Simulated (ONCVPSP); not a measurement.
# An ONCV potential for copper, from input to tests

Do these settings give a usable potential? It is generated, then checked for transferability, scattering, ghosts and hardness.

Method: ONCVPSP 4.0.1.1 (patched build), PBE, scalar-relativistic.

## 1. The design

The settings as typed:

| Quantity | Value |
| --- | --- |
| element | copper (Cu, Z = 29) |
| type | optimised norm-conserving Vanderbilt (ONCV) |
| frozen core | [Ne] 3s2 |
| valence charge | 17 |
| reference configuration | 3p6 3d10 4s1 |
| partial waves | 4s: rc 1.90 bohr, ncon 5, nbas 9, qcut 3.9 1/bohr, 3 projectors, debl 3.5 Ha; 3p: rc 1.20 bohr, ncon 4, nbas 8, qcut 12.2 1/bohr, 2 projectors, debl 1.5 Ha; 3d: rc 0.80 bohr, ncon 5, nbas 8, qcut 12.2 1/bohr, local |
| local potential | the d channel |
| core correction | polynomial model core, fcfact 0.75 |

## 2. Generation

The input, Cu.dat:

```
# ATOM AND REFERENCE CONFIGURATION
# atsym  z   nc   nv     iexc    psfile
  Cu 29.00    4    3        4      upf
#
#   n    l    f
    1    0    2.00
    2    0    2.00
    2    1    6.00
    3    0    2.00
    3    1    6.00
    3    2   10.00
    4    0    1.00
#
# PSEUDOPOTENTIAL AND OPTIMIZATION
# lmax
    2
#
#   l,   rc,      ep,       ncon, nbas, qcut
    0    1.90    0.00    5    9    3.90
    1    1.20    0.00    4    8   12.20
    2    0.80    0.00    5    8   12.20
#
# LOCAL POTENTIAL
# lloc, lpopt,  rc(5),   dvloc0
    2    5    0.80    0.00
#
# VANDERBILT-KLEINMAN-BYLANDER PROJECTORs
# l, nproj, debl
    0    3    3.50
    1    2    1.50
    2    0    1.70
#
# MODEL CORE CHARGE
# icmod, fcfact, rcfact
    1    0.75    0.00
#
# LOG DERIVATIVE ANALYSIS
# epsh1, epsh2, depsh
   -4.00    5.00    0.02
#
# OUTPUT GRID
# rlmax, drl
    6.00    0.01
#
# TEST CONFIGURATIONS
# ncnf
    4
# nvcnf
#   n    l    f
    3
    3    1    6.00
    3    2   10.00
    4    0    0.00
#
    3
    3    1    6.00
    3    2    9.00
    4    0    0.00
#
    3
    3    1    6.00
    3    2    8.00
    4    0    0.00
#
    3
    3    1    6.00
    3    2    7.00
    4    0    0.00
#
```

On the command line:

```
$ oncvpsp.x < Cu.dat > Cu.out
```

The output, Cu.out (without the consistency checks and plot data):

```text
ONCVPSP  (Optimized Norm-Conservinng Vanderbilt PSeudopotential)
scalar-relativistic version 4.0.1.1, modified

#   n    l    f        energy (Ha)
    1    0    2.00    -3.2527452E+02
    2    0    2.00    -3.9045224E+01
    2    1    6.00    -3.3698282E+01
    3    0    2.00    -4.2152924E+00
    3    1    6.00    -2.6512387E+00
    3    2   10.00    -1.8516466E-01
    4    0    1.00    -1.6941097E-01

Reference configufation results
  iterations    31
  all-electron total energy (Ha)   -1.65484922D+03

Begin loop to  construct optimized pseudo wave functions
and semi-local pseudopoentials for all angular momenta

   Wellstate for l =  0  n =  6
     eigenvalue =   3.3306
     asymptotic potential =   3.8306
     half-point radius =  3.3064

   Wellstate for l =  0  n =  7
     eigenvalue =   6.8306
     asymptotic potential =   7.3306
     half-point radius =  3.1091

Calculating optimized projector #   1

 for l=   0

    Fraction of norm inside rc  0.194490
    Optimizing pswf for qcut=   3.90 a_B^-1,  ecut=   7.60 Ha
    Residual kinetic energy error=  8.60D-05 Ha

    Energy error per electron        Cutoff
         Ha          eV             Ha
         0.01000     0.27211        3.25
         0.00100     0.02721        5.38
         0.00010     0.00272        7.67
         0.00001     0.00027       53.94

Calculating optimized projector #   2

 for l=   0

    Fraction of norm inside rc  0.123901
    Optimizing pswf for qcut=   3.90 a_B^-1,  ecut=   7.60 Ha
    Residual kinetic energy error=  1.62D-02 Ha

    Energy error per electron        Cutoff
         Ha          eV             Ha
         0.01000     0.27211       10.09
         0.00100     0.02721       66.98
         0.00010     0.00272       81.39
         0.00001     0.00027       89.56

Calculating optimized projector #   3

 for l=   0

    Fraction of norm inside rc  0.122330
    Optimizing pswf for qcut=   3.90 a_B^-1,  ecut=   7.60 Ha
    Residual kinetic energy error=  3.97D-01 Ha

    Energy error per electron        Cutoff
         Ha          eV             Ha
         0.01000     0.27211       38.84
         0.00100     0.02721       94.60
         0.00010     0.00272      106.76
         0.00001     0.00027      115.74

WARNING wellstate: negative energy specified for n= 4 l=  1
WARNING scattering state with energy  0.25000000
WARNING will be used for the first projector

   Wellstate for l =  1  n =  4
     eigenvalue =   0.2500
     asymptotic potential =   0.7500
     half-point radius =  3.4377

Calculating optimized projector #   1

 for l=   1

    Fraction of norm inside rc  0.914776
    Optimizing pswf for qcut=  12.22 a_B^-1,  ecut=  74.62 Ha
    Residual kinetic energy error=  8.39D-08 Ha

    Energy error per electron        Cutoff
         Ha          eV             Ha
         0.01000     0.27211       36.57
         0.00100     0.02721       46.65
         0.00010     0.00272       55.37
         0.00001     0.00027       62.51

Calculating optimized projector #   2

 for l=   1

    Fraction of norm inside rc  0.039247
    Optimizing pswf for qcut=  12.22 a_B^-1,  ecut=  74.62 Ha
    Residual kinetic energy error=  8.04D-09 Ha

    Energy error per electron        Cutoff
         Ha          eV             Ha
         0.01000     0.27211       25.91
         0.00100     0.02721       37.20
         0.00010     0.00272       47.23
         0.00001     0.00027       55.83

Calculating optimized projector #   1

 for l=   2

    Fraction of norm inside rc  0.451616
    Optimizing pswf for qcut=  12.19 a_B^-1,  ecut=  74.35 Ha
    Residual kinetic energy error=  8.31D-02 Ha

    Energy error per electron        Cutoff
         Ha          eV             Ha
         0.01000     0.27211      253.67
         0.00100     0.02721      332.89
         0.00010     0.00272      375.56
         0.00001     0.00027      690.51

Construct Vanderbilt / Kleinmman-Bylander projectors

B matrix Hermiticity error, ll=   0
   1   2   -1.5170E-04
   1   3    1.9050E-04
   2   3    2.2253E-04

  Orthonormal projector coefficients  5.1582E+01  1.0295E+01  1.3856E+00

B matrix Hermiticity error, ll=   1
   1   2    3.2709E-04

  Orthonormal projector coefficients -1.0601E+02  1.8567E+01

Model core correction analysis
  based on d2Exc/dn_idn_j

d2excae - all-electron derivatives

   -3.848396D-02   -2.721167D-02   -1.701288D-03
   -2.724981D-02   -2.388679D-02   -3.062443D-03
   -1.859500D-03   -3.605149D-03   -2.997888D-03

d2excps - pseudofunction derivatives with no core correction

   -4.346369D-02   -3.279400D-02   -1.285306D-03
   -3.283387D-02   -2.783599D-02   -3.005431D-03
   -1.450341D-03   -3.571595D-03   -3.101046D-03

rms 2nd derivative error    3.384500E-03

Polynomial model core charge

d2excps - pseudofunction derivatives with core correction

   -3.742361D-02   -2.898147D-02   -1.253327D-03
   -2.901956D-02   -2.510794D-02   -2.935023D-03
   -1.411531D-03   -3.477726D-03   -3.029593D-03

rms 2nd derivative error    1.017328E-03

Pseudoatom total energy -150.537802

Diagnostic tests using Vanderbilt-Kleinman-Bylander pseudopotentials
  1 or more projectors used as specified by nproj input data

   l    rcore       rmatch      e in        delta e   norm test  slope test

   0   1.9021843   1.9599387  -0.1694110  -0.0000002   1.0000195   1.0000132
   0   1.9021843   1.9599387   3.3305890   0.0000180   1.0002396   1.0002396
   0   1.9021843   1.9599387   6.8305890   0.0001734   1.0015343   1.0015343

   1   1.2000741   1.2365110  -2.6512387   0.0001937   1.0000166   1.0000746
   1   1.2000741   1.2365110   0.2500000   0.0003509   1.0005751   1.0005751

   2   0.8037914   0.8281963  -0.1851647   0.0000228   1.0000129   0.9999909

 Testing for bound ghosts
   n   l    E NL Schr. Eq   E Basis Diag.   E Cutoff

       0                       -8.780416    122.99  WARNING - GHOST(-)
   1   0       -0.169411       -0.149758    122.99

       1                      -39.735581    210.97  WARNING - GHOST(-)
   2   1       -2.651045       -2.648413    210.97

 Testing for highly-localized positive-energy ghosts
       l    <radius>/rc     E Basis Diag.   E Cutoff

       0        0.292919        6.991969    122.99  WARNING - GHOST(+)

       0        0.856791       52.903990    122.99  WARNING - GHOST(+)

       0        0.967355       92.234591    122.99  WARNING - GHOST(+)

Test configuration 0

   n   l     f        eae           eps        diff
   1   0  2.0000 -325.27451999
   2   0  2.0000  -39.04522397
   2   1  6.0000  -33.69828223
   3   0  2.0000   -4.21529237
   3   1  6.0000   -2.65123870   -2.65104495    1.94D-04
   3   2 10.0000   -0.18516466   -0.18514191    2.28D-05
   4   0  1.0000   -0.16941097   -0.16941121   -2.41D-07

    Total energies and differences
      AE_ref= -1.65484922D+03  AE_tst= -1.65484922D+03  dif=  0.00D+00
      PS_ref= -1.50537802D+02  PS_tst= -1.50537802D+02  dif= -1.73D-12
      PSP excitation error=  1.73D-12

Test configuration 1

   n   l     f        eae           eps        diff
   1   0  2.0000 -325.59186900
   2   0  2.0000  -39.35290449
   2   1  6.0000  -34.00678728
   3   0  2.0000   -4.53200588
   3   1  6.0000   -2.96913099   -2.96722735    1.90D-03
   3   2 10.0000   -0.50194273   -0.50121806    7.25D-04

    Total energies and differences
      AE_ref= -1.65484922D+03  AE_tst= -1.65454971D+03  dif=  3.00D-01
      PS_ref= -1.50537802D+02  PS_tst= -1.50237802D+02  dif=  3.00D-01
      PSP excitation error= -4.86D-04

Test configuration 2

   n   l     f        eae           eps        diff
   1   0  2.0000 -326.21755518
   2   0  2.0000  -39.99094519
   2   1  6.0000  -34.64342349
   3   0  2.0000   -5.15541721
   3   1  6.0000   -3.58743895   -3.58640756    1.03D-03
   3   2  9.0000   -1.08881248   -1.08818031    6.32D-04

    Total energies and differences
      AE_ref= -1.65484922D+03  AE_tst= -1.65376575D+03  dif=  1.08D+00
      PS_ref= -1.50537802D+02  PS_tst= -1.49454611D+02  dif=  1.08D+00
      PSP excitation error=  2.78D-04

Test configuration 3

psatom: WARNING lschvkbb convergence error n,l,iter=   3   2   3
ea(ii),et,emin,emax -1.851419E-01 -2.036561E-01 -2.036561E-01 -2.036561E-01
run_config: WARNING for fully non-local PS atom, stg. 1
 WARNING no output for configuration 4

Test configuration 4

psatom: WARNING lschvkbb convergence error n,l,iter=   3   2   3
ea(ii),et,emin,emax -1.851419E-01 -2.036561E-01 -2.036561E-01 -2.036561E-01
run_config: WARNING for fully non-local PS atom, stg. 1
 WARNING no output for configuration 5
```

It took 4.7 s on 1 thread of Neoverse-N1, shared host.

The projector energies used in the p channel were -2.651, 0.250 Ha; the program set a typed value aside.

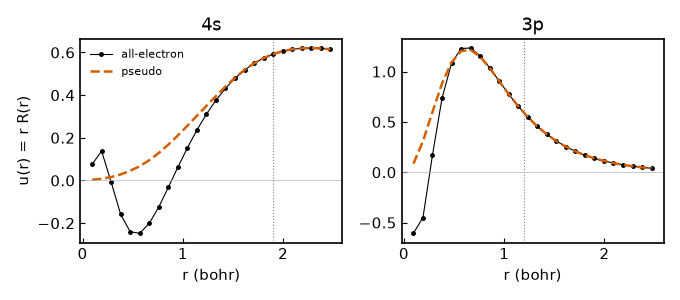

Bound waves of the atom and their pseudo partners (4s, 3p), with the matching radii dotted. The curves join 26 sampled radii, too few to resolve the innermost nodes.

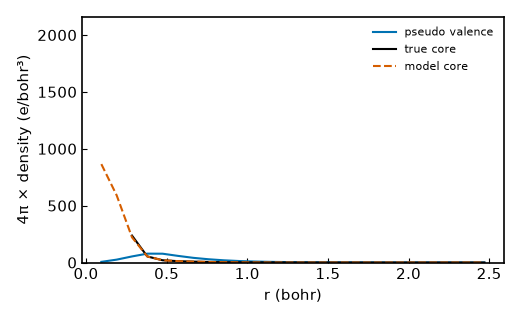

Valence density, true core and model core. The true core is left out near the nucleus, where the program caps it.

## 3. The configuration tests of the same run

2 tests gave no usable energy difference (3p6 3d8 4s0; 3p6 3d7 4s0).

Energies count from the reference configuration 3p6 3d10 4s1; the error is all-electron less pseudo.

```tsv
valence configuration	charge	ΔE all-electron (eV)	error AE − PS (meV)
3p6 3d10 4s0	+1	8.150	-13
3p6 3d9 4s0	+2	29.483	+7.6
```

## 4. Does it scatter like the atom?

Taken from the files of the generation run. The phase is arctan(r·R′/R) of the radial function R, unwrapped, with energies in Ha. A pole is an energy at which the radial function vanishes at the test radius. The pseudo phase is shifted by a multiple of π to meet the all-electron one at the reference energy. Levels narrower than the energy grid can be missing from the poles. The last column is the largest difference on the grid between −0.5 and +0.5 Ha.

```tsv
channel	radius (bohr)	reference (Ha)	poles AE	poles PS	window around the reference with phases within 0.05 rad (Ha)	largest difference near zero (rad)
s	1.93	-0.17	2.28	2.28	the whole range	0.000
p	1.21	-2.65	-1.80	-1.80	the whole range	0.000
d	0.81	-0.19	4.40	4.81	the whole range	0.001
```

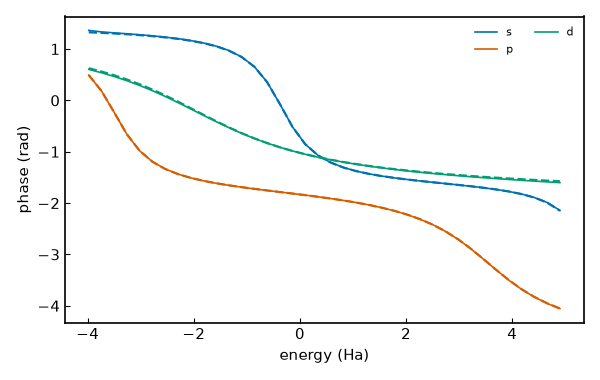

Phases by channel: all-electron solid, pseudo dashed.

## 5. Convergence and ghost test

Read off the output, the cutoffs (Ha) at which the residual kinetic energy of the hardest occupied pseudo-wave falls to 1 and 0.1 mHa per electron: 333 Ha and 376 Ha.

The program's own ghost test: GHOST(-) flagged for s at -238.9 eV, p at -1081.3 eV; GHOST(+) flagged for s at 190.3 eV, s at 1439.6 eV, s at 2509.8 eV.

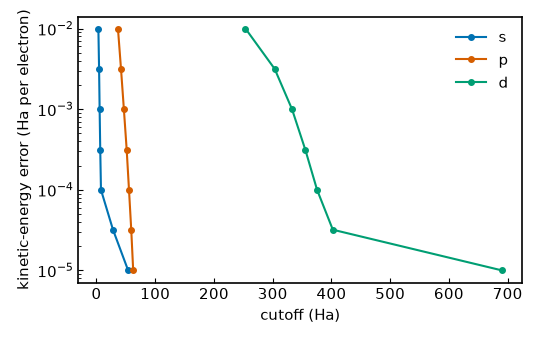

Convergence profile of the first projector's wave in each channel.

## 6. Outcome

| quantity | value |
| --- | --- |
| cutoffs for 1 and 0.1 mHa per electron, occupied waves | 333 Ha and 376 Ha |
| bound ghosts | s at -238.93 eV, p at -1081.26 eV |
| GHOST(+) flags | s at 190 eV, s at 1440 eV, s at 2510 eV |
| largest test error (AE − PS) | -13 meV, for 3p6 3d10 4s0 (2 tests unsolved) |
| largest phase difference near zero energy, channels read | 0.001 rad |
| rms error of d²Exc/dn², without and with the model core | 3.38 and 1.02 mHa |
| projector energies reset by the program | p: -2.651, 0.250 Ha |

A bound ghost (s, p) makes it unfit for use: electrons can fall into a state that the atom doesn't have. The worst unpolarised test, 3p6 3d10 4s0, is off by 13 meV on 8.2 eV; by total energies transferability rates as good where solved. Atomic tests can pass in spite of a ghost, since they solve only for the levels asked. Of the tests 2 gave no usable energy difference, which is a warning in itself. The potential is very hard: the looser tolerance needs 333 Ha. At the looser tolerance the 3d wave is the slowest; 3p needs 47 Ha. Near zero energy the phases of the channels with partial waves agree within 0.001 rad. The program also flags highly localised states, GHOST(+) (s). All of this concerns the isolated atom, not yet a solid.
